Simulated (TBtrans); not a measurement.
# Electron transmission: C₃ chain between two Sb chains

The transmission of a C₃ chain between two Sb chains, at zero bias (PBEsol in SIESTA and TBtrans, SZP basis). The grey steps count the channels that the perfect lead has open at each energy, the most that could pass. Spin–orbit coupling is left out. Both spins are treated alike.

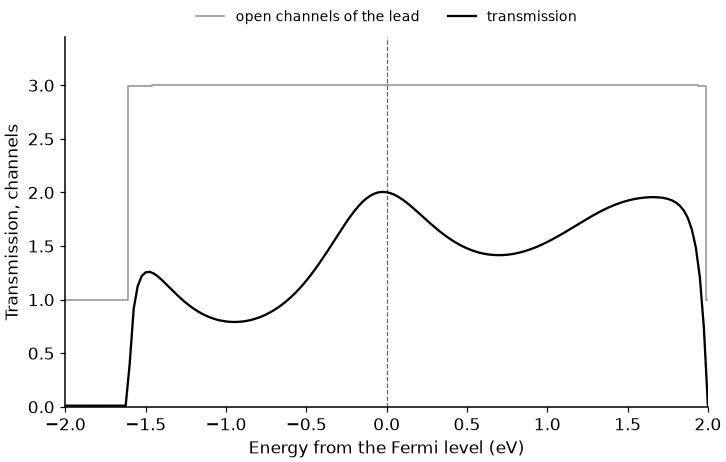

At the Fermi level the lead offers three channels for each spin, of which 2.00 get through. That makes a conductance of 2.00 G₀ (G₀ = 2e²/h). The leads are straight, evenly spaced chains, which a free chain of such atoms needn't be.

Values given without a source come from calculations.

The run (TBtrans, transmission, PBEsol, Sb10C3, 13 atoms, k-mesh 1×1×2, basis SZP, transverse mesh 1×1) took 1.6 s on 2 MPI ranks of Arm Neoverse V1, shared host. The earlier runs whose files it reads are not counted.
